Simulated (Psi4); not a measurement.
# C3H8 (propane): HF/STO-3G

What is the energy change on altering one bond length of C3H8 (propane) at HF/STO-3G? 

The results are computed with Psi4 1.11.

## 1. The molecule

C3H8: 11 atoms, total charge 0, spin state singlet. SMILES: `CCC`. Geometry: relaxed at PBE0-D4/def2-TZVP.

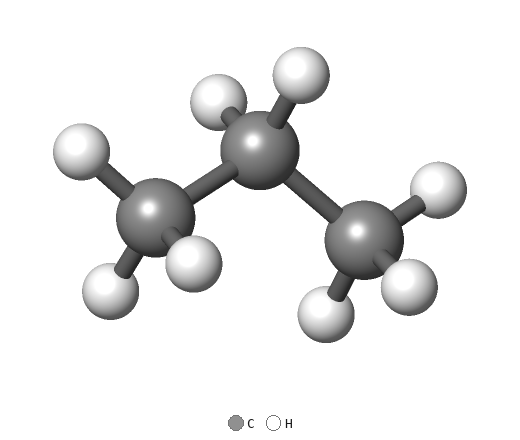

The structure, seen from a chosen angle (carbon grey, hydrogen white).

## 2. The energy at HF/STO-3G

Input file job.json:

```json
{
 "schema_name": "qcschema_input",
 "schema_version": 1,
 "molecule": {
  "schema_name": "qcschema_molecule",
  "schema_version": 2,
  "symbols": ["C", "C", "C", "H", "H", "H", "H", "H", "H", "H", "H"],
  "geometry": [-1.573197, 1.36872863, -1.24438465, -0.23432604, 0.34978831, 1.08205718, 1.74667386, -1.62781008, 0.44314078, -2.5329889, -0.1462648, -2.27201772, -0.23111351, 2.24688436, -2.54848465, -2.98897981, 2.78772398, -0.74984333, 0.65573497, 1.91259181, 2.10647771, -1.62705419, -0.46241598, 2.37992108, 2.68908028, -2.339103, 2.1369023, 3.19873941, -0.84810908, -0.80445641, 0.89761991, -3.24220311, -0.52950126],
  "molecular_charge": 0,
  "molecular_multiplicity": 1,
  "fix_symmetry": "c1",
  "fix_com": true,
  "fix_orientation": true
 },
 "driver": "energy",
 "model": {
  "method": "hf",
  "basis": "STO-3G"
 },
 "keywords": {
  "reference": "rhf",
  "puream": true,
  "e_convergence": 1e-09,
  "d_convergence": 1e-08,
  "scf_type": "pk"
 }
}
```

The run is started by

```sh
$ psi4 --qcschema job.json -n 1 --memory 1600MB
```

stdout:

```text
[...]
  Running in c1 symmetry.
[...]
  Nuclear repulsion =   82.789000606146473
[...]
  Multiplicity = 1
[...]
  Nalpha       = 13
  Nbeta        = 13
[...]
    Number of basis functions: 23
[...]
   @RHF iter   1:  -116.87942377067370   -3.03443e+00   3.92229e-03 ADIIS/DIIS
[...]
   @RHF iter   8:  -116.88528783075996    0.00000e+00   2.08706e-09 DIIS
[...]
    Orbital Energies [Eh]
    ---------------------
    Doubly Occupied:
       1A    -11.042495     2A    -11.032708     3A    -11.032632
       4A     -1.017527     5A     -0.890001     6A     -0.767530
       7A     -0.597046     8A     -0.569491     9A     -0.521693
      10A     -0.501582    11A     -0.441585    12A     -0.440923
      13A     -0.433575
[...]
  @RHF Final Energy:  -116.88528783075996
   => Energetics <=
    Nuclear Repulsion Energy =             82.7890006061464732
    One-Electron Energy =                -320.7710001892436935
    Two-Electron Energy =                 121.0967117523372423
    Total Energy =                       -116.8852878307599639
[...]
 Multipole Moments:
 ------------------------------------------------------------------------------------
     Multipole            Electronic (a.u.)      Nuclear  (a.u.)        Total (a.u.)
 ------------------------------------------------------------------------------------
 L = 1.  Multiply by 2.5417464519 to convert [e a0] to [Debye]
 Dipole X            :          0.3021779           -0.3040569           -0.0018790
 Dipole Y            :         -0.4505490            0.4533453            0.0027963
 Dipole Z            :         -1.3952908            1.4038776            0.0085868
 Magnitude           :                                                    0.0092240
[...]
```

The result, in JSON:

```text
{
 "driver": "energy",
 "model": {
  "method": "hf",
  "basis": "STO-3G"
 },
 "success": true,
 "return_result": -116.88528783075996,
 "properties": {
  "calcinfo_nbasis": 23,
  "calcinfo_nmo": 23,
  "calcinfo_nalpha": 13,
  "calcinfo_nbeta": 13,
  "calcinfo_natom": 11,
  "nuclear_repulsion_energy": 82.78900060614647,
  "return_energy": -116.88528783075996,
  "scf_one_electron_energy": -320.7710001892437,
  "scf_two_electron_energy": 121.09671175233724,
  "scf_dipole_moment": [-0.0018790062140052188, 0.0027963077927979363, 0.008586782115123759],
  "scf_total_energy": -116.88528783075996,
  "scf_iterations": 8
 }
}
```

It took 0.84 s on 1 thread of AMD EPYC 9R45 (Zen 5), shared host; peak memory 0.18 GiB.

## 3. The distorted shape: energy and gradient at HF/STO-3G

Input file c3h8.xyz:

```xyz
11
C3H8
C     -0.233118     0.123558    -0.867868
C      0.475382    -0.415642     0.363232
C      1.523682    -1.462142     0.025132
H     -0.741018    -0.678142    -1.411668
H      0.477082     0.588258    -1.557968
H     -1.581700     1.475200    -0.396800
H      0.946382     0.411358     0.905332
H     -0.261618    -0.845442     1.050032
H      2.022382    -1.838542     0.921432
H      2.292082    -1.049542    -0.635068
H      1.074382    -2.316442    -0.489568
```

Input file c3h8.py:

```python
import psi4

psi4.set_memory(1600000000)
psi4.set_num_threads(1)
psi4.core.set_output_file('output.dat', False)

with open('c3h8.xyz') as f:
    atoms = ''.join(f.readlines()[2:])
m = psi4.geometry('0 1\n' + atoms + 'symmetry c1')

psi4.set_options({
    'basis': 'STO-3G',
    'puream': True,
    'e_convergence': 1e-09,
    'd_convergence': 1e-08,
    'scf_type': 'pk',
})

e, wfn = psi4.gradient('hf', molecule=m, return_wfn=True)
psi4.oeprop(wfn, 'LOWDIN_CHARGES', 'QUADRUPOLE', 'MAYER_INDICES', title='HF')
print('gradient / Eh bohr^-1')
print(e.np.round(6))
print(f'energy = {wfn.energy():.10f} Eh')
```

The run is started by

```sh
$ python c3h8.py
```

output.dat, cut to the lines that bear on the results:

```text
[...]
  Running in c1 symmetry.
[...]
  Nuclear repulsion =   80.637673575594874
[...]
  Multiplicity = 1
[...]
  Nalpha       = 13
  Nbeta        = 13
[...]
    Number of basis functions: 23
[...]
   @RHF iter   1:  -116.64820128967204   -3.08523e+00   5.87906e-03 ADIIS/DIIS
[...]
   @RHF iter  10:  -116.66410180131547   -1.98952e-13   1.96245e-09 DIIS
[...]
    Orbital Energies [Eh]
    ---------------------
    Doubly Occupied:
       1A    -11.050333     2A    -11.049667     3A    -11.042589
       4A     -1.019457     5A     -0.874428     6A     -0.763430
       7A     -0.603753     8A     -0.550899     9A     -0.508582
      10A     -0.498319    11A     -0.448224    12A     -0.439909
      13A     -0.285854
[...]
  @RHF Final Energy:  -116.66410180131547
   => Energetics <=
    Nuclear Repulsion Energy =             80.6376735755948744
    One-Electron Energy =                -316.3326645339953416
    Two-Electron Energy =                 119.0308891570849994
    Total Energy =                       -116.6641018013154678
[...]
  -Total Gradient:
     Atom            X                  Y                   Z
    ------   -----------------  -----------------  -----------------
       1        0.083421255721    -0.081771797234    -0.012412640223
       2        0.016034502339    -0.019079400252    -0.031748221803
       3       -0.018720424810     0.019474496955     0.012625717525
       4        0.009306317746    -0.006456530412    -0.003644483191
       5        0.006459309577    -0.009436916462    -0.003334576160
       6       -0.100003871675     0.100259012680     0.035142398239
       7        0.000619990631     0.004406809610     0.003680697613
       8       -0.003911535340    -0.000314349967     0.004210027767
       9        0.004276509663    -0.003751184605     0.003142225614
      10        0.004512679693     0.001728712538    -0.004211456953
      11       -0.001994733545    -0.005058852851    -0.003449688428
[...]
```

On the terminal:

```text
gradient / Eh bohr^-1
[[ 0.083421 -0.081772 -0.012413]
 [ 0.016035 -0.019079 -0.031748]
 [-0.01872   0.019474  0.012626]
 [ 0.009306 -0.006457 -0.003644]
 [ 0.006459 -0.009437 -0.003335]
 [-0.100004  0.100259  0.035142]
 [ 0.00062   0.004407  0.003681]
 [-0.003912 -0.000314  0.00421 ]
 [ 0.004277 -0.003751  0.003142]
 [ 0.004513  0.001729 -0.004211]
 [-0.001995 -0.005059 -0.00345 ]]
energy = -116.6641018013 Eh
```

Wall time 0.88 s (1 thread of AMD EPYC 9R45 (Zen 5), shared host); peak memory 0.18 GiB.

## 4. Summary of results

Level: HF/STO-3G.

```
                                                         quantity          value
                                        first shape: total energy  -116.88529 Eh
                                       first shape: dipole moment         0.02 D
                                         first shape: HOMO energy      -11.80 eV
                                         first shape: LUMO energy       16.78 eV
                                       first shape: HOMO–LUMO gap       28.58 eV
                                    distorted shape: total energy  -116.66410 Eh
                                   distorted shape: dipole moment         0.77 D
                                     distorted shape: HOMO energy       -7.78 eV
                                     distorted shape: LUMO energy        5.96 eV
                                   distorted shape: HOMO–LUMO gap       13.74 eV
                        distorted shape: largest force on an atom     7.503 eV/Å
energy change with the C1–H6 bond stretched from 1.093 to 1.967 Å       6.019 eV
```

In words: With the C1–H6 bond stretched from 1.093 to 1.967 Å the energy rises by 6.02 eV (581 kJ/mol). The first shape isn't relaxed at this level, so the change isn't measured from a minimum. A restricted reference can't describe the breaking bond well at this length. The minimal basis adds a large error of its own.
